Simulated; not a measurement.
# BPb3: which structure is lowest

Aim: relax 2 candidate structures of BPb3 by the same steps and rank them by energy.

Program: an electronic-structure code. Level of theory: DFT PBE, scalar-relativistic, plane waves, PAW. These are calculated values, not measurements.

### Step 1. Starting point

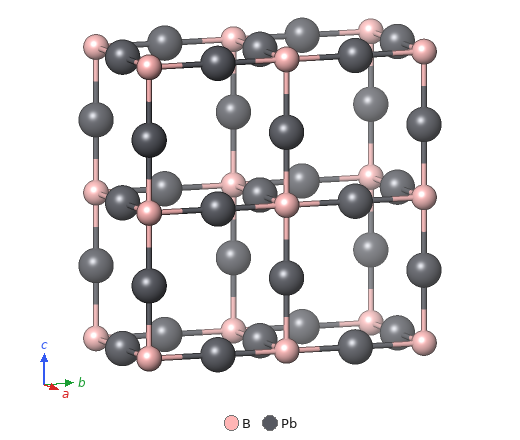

The starting structure, seen slightly off an axis (boron pink, lead dark grey). 1×2×2 cells are drawn. Atoms on the faces are drawn again on the opposite ones.

Structure file:

```cif
data_structure
_symmetry_space_group_name_H-M 'P 1'
_symmetry_Int_Tables_number 1
_cell_length_a 5.0011
_cell_length_b 5.0011
_cell_length_c 5.0011
_cell_angle_alpha 90.000
_cell_angle_beta 90.000
_cell_angle_gamma 90.000
_cell_volume 125.08
loop_
_atom_site_label
_atom_site_type_symbol
_atom_site_fract_x
_atom_site_fract_y
_atom_site_fract_z
_atom_site_occupancy
B1 B 0.00000 0.00000 0.00000 1
Pb1 Pb 0.50000 0.00000 0.00000 1
Pb2 Pb 0.00000 0.50000 0.00000 1
Pb3 Pb 0.00000 0.00000 0.50000 1
```

This is candidate A: ReO3 type (Pm-3m, No. 221).

### Step 2. Probe: one point at the start (candidate A)

Input file input.yaml:

```yaml
crystal:
  lattice:
    - [5.001098729, 0.0, 0.0]
    - [0.0, 5.001098729, 0.0]
    - [0.0, 0.0, 5.001098729]
  atoms:
    - { symbol: B, position: [0.0, 0.0, 0.0] }
    - { symbol: Pb, position: [0.5, 0.0, 0.0] }
    - { symbol: Pb, position: [0.0, 0.5, 0.0] }
    - { symbol: Pb, position: [0.0, 0.0, 0.5] }
basis:
  ecutwfc: 420
kpoints:
  mp_grid: { grid: [4, 4, 4] }
hamiltonian:
  xc: pbe
scf:
  occupations: { method: gaussian, width: 0.1 }
  lower_state_search: "off"
output:
  forces: true
  stress: true
  eigenvalues: true
```

Started as:

```
$ dft run input.yaml --threads 1 --pin off --max-ram 2560MiB --backend cpu --events-out ev --progress --plain --runs-dir out
```

What it wrote, cut to the lines that bear on the results:

```text
[...]
SCF converged after 6 iterations
Free energy (F): -35871.474060 eV
[...]
E sigma→0 (E₀):  -35871.468800 eV
Entropy (-TS):   -0.010520 eV (-2.630 meV/atom)
Fermi energy:    7.769041 eV
[...]
--- Forces (eV/Å), atoms counted from 1 ---
  atom   1  B     -0.00000000     0.00000000     0.00000000
  atom   2  Pb     0.00000000    -0.00000000     0.00000000
  atom   3  Pb     0.00000000     0.00000000     0.00000000
  atom   4  Pb     0.00000000     0.00000000     0.00000000
[...]
--- Stress (GPa, compression-positive) ---
        3.433973      -0.000000       0.000000
        0.000000       3.433973      -0.000000
        0.000000       0.000000       3.433973
  P = ⅓ Tr σ = 3.4340 GPa (34.340 kbar)
--- Band table (eV; the first three rows and the last of 10) ---
  k-point 0: bands = ["-9.5237", "-9.3381", "-9.3381", "-9.3381", "-9.2766", "-9.2766", "-9.1712", "-9.1712", "-9.1712", "-9.0821", "-9.0821", "-9.0670", "-8.9487", "-8.9487", "-8.9487", "-3.8843", "0.9638", "0.9638", "3.6828", "3.6828", "3.6828", "5.5604", "9.8211", "9.8211", "9.8211", [...]
[...]
```

Run time: 2.7 s. Hardware: 1 thread of Arm Neoverse V1, shared host; peak memory 0.34 GiB.

The probe gives pressure 3.4 GPa, largest force 0.00 eV/Å, gap on this mesh none (metal). By this gap the next run takes a mesh of 10×10×10.

### Step 3. The relaxation (candidate A)

Edit input.yaml of step 2 so:

```diff
@@ -13,3 +13,3 @@
 kpoints:
-  mp_grid: { grid: [4, 4, 4] }
+  mp_grid: { grid: [10, 10, 10] }
 hamiltonian:
@@ -18,3 +18,2 @@
   occupations: { method: gaussian, width: 0.1 }
-  lower_state_search: "off"
 output:
@@ -23 +22,6 @@
   eigenvalues: true
+relax:
+  adjacent_minimum: "off"
+  f_tol: 0.01
+  max_steps: 80
+  cell: { stress_tol: 0.05 }
```

Started as:

```
$ dft run input.yaml --threads 1 --pin off --max-ram 2560MiB --backend cpu --events-out ev --progress --plain --runs-dir out
```

What it wrote:

```text
Warning: RAYON_NUM_THREADS=1 ignored (pool sized by the plan → 1); use --threads N
Engine: dft, aarch64-unknown-linux-gnu
Pseudopotentials: kind: paw
Pseudopotential: B, paw, valence charge 3, recommended cutoff 420 eV (normal), B.paw
Pseudopotential: Pb, paw, valence charge 14, recommended cutoff 420 eV (normal), Pb.paw
Functional definition: PBE
  parameter kappa = 0.804
  parameter beta = 0.06672455060314922
  exchange = pbe_x(kappa = kappa, mu = beta*pi^2/3)
  correlation = pbe_c(beta = beta)
Crystal: 4 atoms, lattice volume = 125.082 Å³
Basis set: ecut = 420 eV, 2469 PW (Γ), exchange–correlation on 72×72×72 points (8 copies of the dense FFT grid, shifted against one another)
Bands: 27, of which v1, the nominal top of the filled ones, is band 23 counted from 1 (22 counted from 0)
Symmetry: 48 space group operations
Space group: Pm-3m (ITA 221), of the structure as read, at distance tolerance 5.0e-5 Å
k-points: 56 of 1000
Non-local potential: B, projectors of the file, l = 0: 2, l = 1: 2, l = 2: 1
Non-local potential: Pb, projectors of the file, l = 0: 2, l = 1: 2, l = 2: 2, l = 3: 2
PAW form: soft (Blöchl's): semilocal exchange-correlation on the pseudo side does not see the compensation charge
PAW one-centre angular grid: B, 110 points (default); XC on 64 Gauss nodes
PAW one-centre angular grid: Pb, 590 points (default); XC on 64 Gauss nodes
Initial density: superposition of atomic densities (neutral atoms: chi_scale 0, normalization atom), corrected by the library's trained network
Initial wavefunctions: pseudopotential atomic-orbital guess
Functional: x = pbe(κ = 0.804, μ = 0.2195149727645171), c = pbe(β = 0.06672455060314922)
SCF iter   1: F=—  HF=-35871.519163 eV  |F-HF|=—  |Δ(HF+E_count)|=         —  Δρ=2.97e-3  dr2=1.96e-2  ethr=1.77e-3  ⟨swp⟩=7.8  Hψ=7360  notcnv=0
preconditioner: auto → LDOS  [metal: Δε(μ)=0.043 eV  Ē_g=14.824 eV  σ=0.100 eV  W_gap=0.24  n_scr=26 (ndim 8)  ℏωp=22.3 eV  f_vac=0.068  D(μ)=2.75/eV (n_scr^D=18)  β→1.0]
SCF iter   2: F=—  HF=-35871.520229 eV  |F-HF|=—  |Δ(HF+E_count)|=   1.07e-3  Δρ=7.77e-4  dr2=1.46e-3  ethr=4.35e-5  ⟨swp⟩=2.1  Hψ=2458  notcnv=0  defer=7
SCF iter   3: F=—  HF=-35871.520275 eV  |F-HF|=—  |Δ(HF+E_count)|=   4.54e-5  Δρ=2.99e-4  dr2=8.15e-5  ethr=3.25e-6  ⟨swp⟩=2.4  Hψ=2727  notcnv=0  defer=7
SCF iter   4: F=—  HF=-35871.520251 eV  |F-HF|=—  |Δ(HF+E_count)|=   2.32e-5  Δρ=5.28e-5  dr2=4.07e-6  ethr=1.81e-7  ⟨swp⟩=2.0  Hψ=2723  notcnv=0  defer=7
iter 5 did not close the SCF: its close was put off for the readings that it lacked (scf_convergence_deferred on its scf_iter line)
SCF iter   5: F=-35871.520252 eV  HF=-35871.520252 eV  |F-HF|=1.42e-7  |Δ(HF+E_count)|=   4.27e-7  Δρ=8.86e-6  dr2=7.50e-8  ethr=9.05e-9  ⟨swp⟩=2.1  Hψ=2713  notcnv=0  defer=7
SCF iter   6: F=-35871.520252 eV  HF=-35871.520252 eV  |F-HF|=9.39e-10  |Δ(HF+E_count)|=   1.65e-7  Δρ=1.25e-6  dr2=2.69e-9  ethr=1.67e-10  ⟨swp⟩=6.4  Hψ=7945  notcnv=0
SCF 1 converged in 6 iterations: F = -35871.520252 eV  dr2 = 2.69e-9
relax step   1: F+E_penalty+E_count = -35871.52025205 eV  Δ(F+E_penalty+E_count) = +0.000e0 eV  max|allowed force component| = 2.513e-28 eV/Å  Δτ_max = 0.0000 Å  P = +2.823 GPa  Ω = 125.082 Å³  (6 SCF iters, dr2 threshold 1.00e-7 eV, accepted)
Crystal: 4 atoms, lattice volume = 141.766 Å³
Basis set: ecut = 420 eV, 2777 PW (Γ), exchange–correlation on 72×72×72 points (8 copies of the dense FFT grid, shifted against one another)
Initial density: handed on by an earlier stage of this run
Initial wavefunctions: those handed on with the density
iter 1 solved again at ethr=4.83e-4 eV; its pass at ethr=3.10e-3 eV (dr2=2.17e-1 eV) is discarded
SCF iter   1: F=—  HF=-35871.623445 eV  |F-HF|=—  |Δ(HF+E_count)|=         —  Δρ=6.87e-3  dr2=2.16e-1  ethr=4.83e-4  ⟨swp⟩=1.1  Hψ=10595  notcnv=0
preconditioner: auto → LDOS  [metal: Δε(μ)=0.020 eV  Ē_g=14.604 eV  σ=0.100 eV  W_gap=0.11  n_scr=26 (ndim 8)  ℏωp=20.9 eV  f_vac=0.097  D(μ)=2.24/eV (n_scr^D=6)  β→1.0]
SCF iter   2: F=—  HF=-35871.576970 eV  |F-HF|=—  |Δ(HF+E_count)|=   4.65e-2  Δρ=1.33e-3  dr2=1.70e-3  ethr=4.80e-4  ⟨swp⟩=2.4  Hψ=2074  notcnv=0
SCF iter   3: F=—  HF=-35871.577466 eV  |F-HF|=—  |Δ(HF+E_count)|=   4.97e-4  Δρ=3.92e-4  dr2=1.97e-4  ethr=3.77e-6  ⟨swp⟩=2.0  Hψ=2961  notcnv=0  defer=1
SCF iter   4: F=—  HF=-35871.577399 eV  |F-HF|=—  |Δ(HF+E_count)|=   6.70e-5  Δρ=1.06e-4  dr2=1.33e-5  ethr=4.38e-7  ⟨swp⟩=2.1  Hψ=2746  notcnv=0  defer=1
SCF iter   5: F=-35871.577396 eV  HF=-35871.577395 eV  |F-HF|=2.22e-7  |Δ(HF+E_count)|=   4.03e-6  Δρ=1.47e-5  dr2=2.67e-7  ethr=8.89e-10  ⟨swp⟩=7.1  Hψ=8411  notcnv=0
SCF 2 converged in 5 iterations: F = -35871.577396 eV  dr2 = 2.67e-7
relax step   2: F+E_penalty+E_count = -35871.57739550 eV  Δ(F+E_penalty+E_count) = -5.714e-2 eV  max|allowed force component| = 7.626e-29 eV/Å  Δτ_max = 0.0000 Å  P = -1.246 GPa  Ω = 141.766 Å³  energy of the carried Pulay correction = -2.990e-3 eV  (5 SCF iters, dr2 threshold 4.00e-7 eV, accepted)
Crystal: 4 atoms, lattice volume = 136.204 Å³
Basis set: ecut = 420 eV, 2601 PW (Γ), exchange–correlation on 72×72×72 points (8 copies of the dense FFT grid, shifted against one another)
iter 1 solved again at ethr=3.92e-5 eV; its pass at ethr=3.10e-3 eV (dr2=1.77e-2 eV) is discarded
SCF iter   1: F=—  HF=-35871.607258 eV  |F-HF|=—  |Δ(HF+E_count)|=         —  Δρ=2.02e-3  dr2=1.78e-2  ethr=3.92e-5  ⟨swp⟩=2.0  Hψ=9145  notcnv=0
preconditioner: auto → LDOS  [metal: Δε(μ)=0.075 eV  Ē_g=14.584 eV  σ=0.100 eV  W_gap=0.40  n_scr=26 (ndim 8)  ℏωp=21.3 eV  f_vac=0.087  D(μ)=2.55/eV (n_scr^D=18)  β→1.0]
SCF iter   2: F=—  HF=-35871.603438 eV  |F-HF|=—  |Δ(HF+E_count)|=   3.82e-3  Δρ=3.37e-4  dr2=1.23e-4  ethr=3.92e-5  ⟨swp⟩=2.0  Hψ=1712  notcnv=0
SCF iter   3: F=—  HF=-35871.603459 eV  |F-HF|=—  |Δ(HF+E_count)|=   2.11e-5  Δρ=1.30e-4  dr2=2.12e-5  ethr=2.73e-7  ⟨swp⟩=2.0  Hψ=2770  notcnv=0
SCF iter   4: F=—  HF=-35871.603452 eV  |F-HF|=—  |Δ(HF+E_count)|=   7.11e-6  Δρ=2.84e-5  dr2=1.29e-6  ethr=4.72e-8  ⟨swp⟩=2.0  Hψ=2746  notcnv=0
SCF iter   5: F=-35871.603452 eV  HF=-35871.603452 eV  |F-HF|=1.34e-8  |Δ(HF+E_count)|=   1.86e-7  Δρ=4.81e-6  dr2=5.39e-8  ethr=8.89e-10  ⟨swp⟩=8.0  Hψ=7587  notcnv=0
SCF 3 converged in 5 iterations: F = -35871.603452 eV  dr2 = 5.39e-8
relax step   3: F+E_penalty+E_count = -35871.60345188 eV  Δ(F+E_penalty+E_count) = -2.606e-2 eV  max|allowed force component| = 2.831e-29 eV/Å  Δτ_max = 0.0000 Å  P = -0.161 GPa  Ω = 136.204 Å³  energy of the carried Pulay correction = -2.036e-3 eV  (5 SCF iters, dr2 threshold 4.00e-7 eV, accepted)
Crystal: 4 atoms, lattice volume = 135.510 Å³
iter 1 solved again at ethr=6.03e-7 eV; its pass at ethr=3.10e-3 eV (dr2=2.71e-4 eV) is discarded
SCF iter   1: F=—  HF=-35871.604020 eV  |F-HF|=—  |Δ(HF+E_count)|=         —  Δρ=2.68e-4  dr2=3.10e-4  ethr=6.03e-7  ⟨swp⟩=3.0  Hψ=8997  notcnv=0
preconditioner: auto → LDOS  [metal: Δε(μ)=0.068 eV  Ē_g=14.612 eV  σ=0.100 eV  W_gap=0.36  n_scr=26 (ndim 8)  ℏωp=21.4 eV  f_vac=0.087  D(μ)=2.44/eV (n_scr^D=18)  β→1.0]
SCF iter   2: F=—  HF=-35871.603954 eV  |F-HF|=—  |Δ(HF+E_count)|=   6.63e-5  Δρ=5.28e-5  dr2=3.14e-6  ethr=6.03e-7  ⟨swp⟩=2.0  Hψ=1731  notcnv=0
SCF iter   3: F=—  HF=-35871.603945 eV  |F-HF|=—  |Δ(HF+E_count)|=   9.20e-6  Δρ=2.54e-5  dr2=7.66e-7  ethr=1.45e-10  ⟨swp⟩=9.0  Hψ=9010  notcnv=0
SCF iter   4: F=-35871.603944 eV  HF=-35871.603944 eV  |F-HF|=9.15e-9  |Δ(HF+E_count)|=   2.95e-7  Δρ=3.60e-6  dr2=2.48e-8  ethr=1.45e-10  ⟨swp⟩=3.9  Hψ=6979  notcnv=0
SCF 4 converged in 4 iterations: F = -35871.603944 eV  dr2 = 2.48e-8
relax step   4: F+E_penalty+E_count = -35871.60394432 eV  Δ(F+E_penalty+E_count) = -4.924e-4 eV  max|allowed force component| = 7.263e-29 eV/Å  Δτ_max = 0.0000 Å  P = -0.009 GPa  Ω = 135.510 Å³  energy of the carried Pulay correction = -1.914e-3 eV  (4 SCF iters, dr2 threshold 6.51e-8 eV, accepted)
Initial wavefunctions: pseudopotential atomic-orbital guess (no wavefunctions were taken with the density)
iter 1 solved again at ethr=7.41e-8 eV; its pass at ethr=3.10e-3 eV (dr2=3.33e-5 eV) is discarded
SCF iter   1: F=—  HF=-35871.606087 eV  |F-HF|=—  |Δ(HF+E_count)|=         —  Δρ=1.08e-4  dr2=3.05e-6  ethr=7.41e-8  ⟨swp⟩=4.0  Hψ=12405  notcnv=0
preconditioner: auto → LDOS  [metal: Δε(μ)=0.065 eV  Ē_g=14.615 eV  σ=0.100 eV  W_gap=0.35  n_scr=26 (ndim 8)  ℏωp=21.4 eV  f_vac=0.087  D(μ)=2.43/eV (n_scr^D=18)  β→1.0]
SCF iter   2: F=—  HF=-35871.606118 eV  |F-HF|=—  |Δ(HF+E_count)|=   3.12e-5  Δρ=2.56e-5  dr2=6.60e-7  ethr=6.79e-9  ⟨swp⟩=2.0  Hψ=2767  notcnv=0
SCF iter   3: F=—  HF=-35871.606118 eV  |F-HF|=—  |Δ(HF+E_count)|=   3.02e-7  Δρ=6.17e-6  dr2=3.21e-8  ethr=1.47e-9  ⟨swp⟩=2.0  Hψ=2759  notcnv=0
SCF iter   4: F=—  HF=-35871.606118 eV  |F-HF|=—  |Δ(HF+E_count)|=   1.58e-8  Δρ=8.06e-7  dr2=6.50e-10  ethr=7.13e-11  ⟨swp⟩=2.0  Hψ=2767  notcnv=0
SCF iter   5: F=-35871.606118 eV  HF=-35871.606118 eV  |F-HF|=2.91e-11  |Δ(HF+E_count)|=  6.84e-10  Δρ=1.04e-7  dr2=1.63e-11  ethr=1.00e-12  ⟨swp⟩=6.7  Hψ=6801  notcnv=0
SCF 5 converged in 5 iterations: F = -35871.606118 eV  dr2 = 1.63e-11
relax step   5: F+E_penalty+E_count = -35871.60611782 eV  Δ(F+E_penalty+E_count) = -2.173e-3 eV  max|allowed force component| = 7.955e-29 eV/Å  Δτ_max = 0.0000 Å  P = -0.002 GPa  Ω = 135.510 Å³  stress off target by 2.18e-3 GPa  SCF on the basis re-selected at this cell (its energy is not comparable with the rows above)  (5 SCF iters)
basis re-selected at this cell: Δ(F+E_penalty+E_count) = -2.173e-3 eV, ΔP = +0.007 GPa vs the last step (what re-selecting the basis moved, of the pressure what is left beyond the Pulay correction that the steps carried, after the strain that the cell walked since its last selection, with what the two solves' SCF thresholds leave and, on support functions, any second-order correction that the steps lacked; it is no measure of the basis error at this ecutwfc). This SCF's stress stands 2.18e-3 GPa from its target on what of the cell is left free (relax.cell.stress_tol is 5.00e-2 GPa) and its largest allowed force component is 7.96e-29 eV/Å (relax.f_tol is 1.00e-2 eV/Å): within both
SCF converged after 5 iterations
Free energy (F): -35871.606118 eV
Harris-Foulkes:  -35871.606118 eV  (|F-HF|=2.91e-11)
Internal energy: -35871.593958 eV  (E = F + TS)
E sigma→0 (E₀):  -35871.600038 eV
Entropy (-TS):   -0.012159 eV (-3.040 meV/atom)
Fermi energy:    6.796254 eV
--- Per-component energies (eV) ---
  E_band       = -275.286494
  E_kinetic    = 905.277376
  E_local      = -4165.184814  (includes V_loc(G=0)·N_el)
  E_nonlocal   = 1062.998162
  E_hartree    = 1679.518190
  E_xc         = -690.055742
  E_vxc        = -429.757235  (∫ρ·V_xc dr)
  E_paw        = -31295.664781  (= ΣΔE_a)
  E_vpaw       = -1007.656535  (= ΣTr[D̂ρ^β])
  E_aug_tail   = 0.000155  (compensation charges beyond the density's cutoff)
  E_ewald      = -3368.482504
  E_smearing   = -0.012159  (= −TS)
  E_closure    = -0.000000  (closes the sum)
  Σ components = -35871.606118   (vs F -35871.606118, Δ=0.00e0)
--- Forces (eV/Å), atoms counted from 1 ---
  atom   1  B      0.00000000     0.00000000     0.00000000
  atom   2  Pb     0.00000000     0.00000000     0.00000000
  atom   3  Pb     0.00000000     0.00000000     0.00000000
  atom   4  Pb     0.00000000     0.00000000    -0.00000000
  max |Σ_I F_I| component: 1.03e-28 eV/Å
--- Stress (GPa, compression-positive) ---
       -0.002180       0.000000      -0.000000
        0.000000      -0.002180      -0.000000
       -0.000000      -0.000000      -0.002180
  P = ⅓ Tr σ = -0.0022 GPa (-0.022 kbar)
--- Band table (eV; the first three rows and the last of 56) ---
  k-point 0: bands = ["-10.3820", "-10.2321", "-10.2321", "-10.2321", "-10.1688", "-10.1688", "-10.0907", "-10.0907", "-10.0907", "-10.0431", "-10.0431", "-10.0082", "-9.9303", "-9.9303", "-9.9303", "-4.4256", "-0.0920", "-0.0920", "2.9791", "2.9791", "2.9791", "4.2549", "8.7953", "8.7953", "8.7953", "9.1468", "9.1468"]
  k-point 1: bands = ["-10.3743", "-10.2311", "-10.2257", "-10.2257", "-10.1683", "-10.1652", "-10.0918", "-10.0908", "-10.0908", "-10.0494", "-10.0430", "-10.0115", "-9.9380", "-9.9380", "-9.9303", "-4.3832", "-0.3247", "-0.0847", "3.0100", "3.0186", "3.0186", "4.5854", "8.5555", "8.7077", "8.7077", "8.9536", "9.0665"]
  k-point 2: bands = ["-10.3524", "-10.2282", "-10.2071", "-10.2071", "-10.1669", "-10.1548", "-10.0947", "-10.0909", "-10.0909", "-10.0675", "-10.0427", "-10.0208", "-9.9602", "-9.9602", "-9.9303", "-4.2600", "-0.8533", "-0.0653", "3.0725", "3.1276", "3.1276", "5.4220", "8.0993", "8.3475", "8.3475", "8.5404", "9.0394"]
  k-point 55: bands = ["-10.2222", "-10.2222", "-10.2222", "-10.1713", "-10.1712", "-10.1712", "-10.1712", "-10.0719", "-10.0719", "-10.0500", "-10.0500", "-10.0500", "-9.9733", "-9.9733", "-9.9733", "-1.6378", "-1.6378", "-1.6378", "-1.3807", "4.6343", "4.6343", "4.6343", "9.4027", "9.4027", "9.4027", "9.6143", "10.9642"]
--- Relaxed structure (4 steps of the walk, 4 accepted, 1 SCFs on fresh bases) ---
  F+E_penalty+E_count = -35871.60611782 eV   max|allowed force component| = 7.955e-29 eV/Å   (the final SCF, on the basis selected at the relaxed cell)
  cell:  # Å, volume = 135.5099 Å³
    - [5.136377991968659, 9.950638046000717e-34, -5.135813185032629e-34]
    - [9.950638046000717e-34, 5.13637799196866, 0.0]
    - [2.5679065925163143e-34, 0.0, 5.13637799196866]
  atoms:
    - { symbol: B, position: [3.5686059774191077e-33, -1.3735281999432436e-33, -2.5673424298045236e-34] }
    - { symbol: Pb, position: [0.49999999999999994, 1.2451610784527545e-33, -5.134684859606246e-35] }
    - { symbol: Pb, position: [-2.3876284597126953e-33, 0.5, -5.134684859564216e-35] }
    - { symbol: Pb, position: [-9.499166990255149e-34, -7.5736601679054055e-34, 0.5] }
```

Wall time 70 s (1 thread of Arm Neoverse V1, shared host); peak memory 0.46 GiB.

Relaxation path:

| step | E - E(step 1) (eV/cell) | largest force component (eV/Å) | pressure (GPa) | volume (Å³) |
| --- | --- | --- | --- | --- |
| 1 | 0.0000 | 0.0000 | 2.82 | 125.08 |
| 2 | -0.0571 | 0.0000 | -1.25 | 141.77 |
| 3 | -0.0832 | 0.0000 | -0.16 | 136.20 |
| 4 | -0.0837 | 0.0000 | -0.01 | 135.51 |
| 5 | -0.0859 | 0.0000 | 0.00 | 135.51 |

Step 1 is the start. Step 5 repeats the geometry before it on a plane-wave basis chosen anew for that cell, so its energy need not be comparable with the rows above.

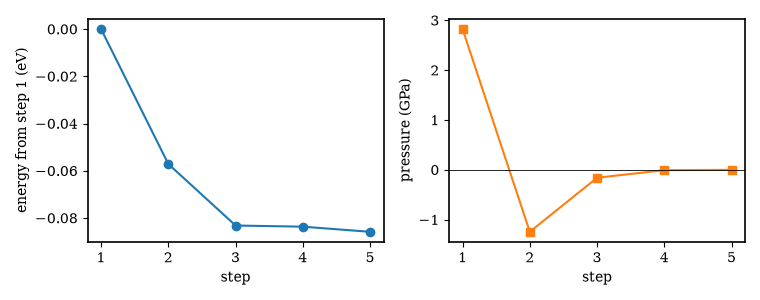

Energy and pressure along the relaxation.

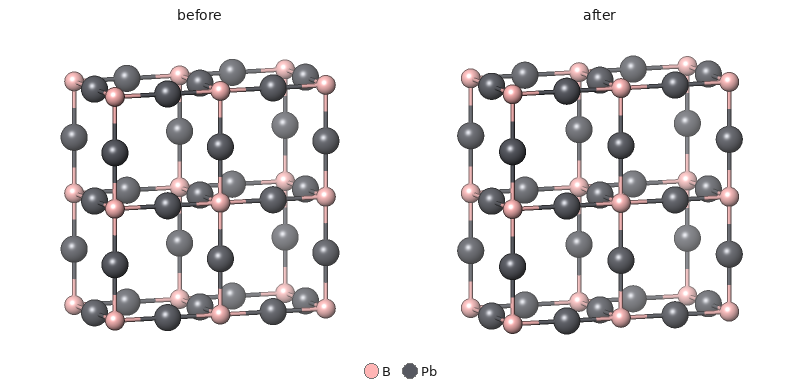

The structure before (left) and after (right) the relaxation, drawn at the same scale.

|  | before | after | change |
| --- | --- | --- | --- |
| a (Å) | 5.001 | 5.136 | +2.7 % |
| b (Å) | 5.001 | 5.136 | +2.7 % |
| c (Å) | 5.001 | 5.136 | +2.7 % |
| volume (Å³/atom) | 31.27 | 33.88 | +8.3 % |
| shortest distance (Å) | 2.501 | 2.568 | +2.7 % |
| space group (0.01 Å) | Pm-3m | Pm-3m | same |

Forces and stress were held to the start's 48 operations: a distortion of lower symmetry was not tested.

### Step 4. Second relaxation (candidate A)

Edit input.yaml of step 3 so:

```diff
@@ -2,5 +2,5 @@
   lattice:
-    - [5.001098729, 0.0, 0.0]
-    - [0.0, 5.001098729, 0.0]
-    - [0.0, 0.0, 5.001098729]
+    - [5.136377992, 0.0, 0.0]
+    - [0.0, 5.136377992, 0.0]
+    - [0.0, 0.0, 5.136377992]
   atoms:
```

Started as:

```
$ dft run input.yaml --threads 1 --pin off --max-ram 2560MiB --backend cpu --events-out ev --progress --plain --runs-dir out
```

What it wrote, cut to the lines that bear on the results:

```text
Warning: RAYON_NUM_THREADS=1 ignored (pool sized by the plan → 1); use --threads N
[...]
Pseudopotentials: kind: paw
Pseudopotential: B, paw, valence charge 3, recommended cutoff 420 eV (normal), B.paw
Pseudopotential: Pb, paw, valence charge 14, recommended cutoff 420 eV (normal), Pb.paw
Functional definition: PBE
[...]
Crystal: 4 atoms, lattice volume = 135.510 Å³
[...]
[... band rows left out ...]
[...]
--- Relaxed structure (1 steps of the walk, 1 accepted, 1 SCFs on fresh bases) ---
  F+E_penalty+E_count = -35871.60611782 eV   max|allowed force component| = 4.309e-29 eV/Å   (the final SCF, on the basis selected at the relaxed cell)
  cell:  # Å, volume = 135.5099 Å³
    - [5.136377992, 0.0, 0.0]
    - [0.0, 5.136377992, 0.0]
    - [0.0, 0.0, 5.136377992]
  atoms:
    - { symbol: B, position: [0.0, 0.0, 0.0] }
    - { symbol: Pb, position: [0.5, 0.0, 0.0] }
    - { symbol: Pb, position: [0.0, 0.5, 0.0] }
    - { symbol: Pb, position: [0.0, 0.0, 0.5] }
```

It took 28 s on 1 thread of Arm Neoverse V1, shared host; peak memory 0.46 GiB.

Step by step:

| step | E - E(step 1) (eV/cell) | largest force component (eV/Å) | pressure (GPa) | volume (Å³) |
| --- | --- | --- | --- | --- |
| 1 | 0.0000 | 0.0000 | 0.00 | 135.51 |
| 2 | 0.0000 | 0.0000 | 0.00 | 135.51 |

Step 1 is the start. Step 2 repeats the geometry before it on a plane-wave basis chosen anew for that cell, so its energy need not be comparable with the rows above.

|  | before | after | change |
| --- | --- | --- | --- |
| a (Å) | 5.136 | 5.136 | 0.0 % |
| b (Å) | 5.136 | 5.136 | 0.0 % |
| c (Å) | 5.136 | 5.136 | 0.0 % |
| volume (Å³/atom) | 33.88 | 33.88 | 0.0 % |
| shortest distance (Å) | 2.568 | 2.568 | 0.0 % |
| space group (0.01 Å) | Pm-3m | Pm-3m | same |

Forces and stress were held to the start's 48 operations: a distortion of lower symmetry was not tested.

(Part 1 of 3 ends here.)
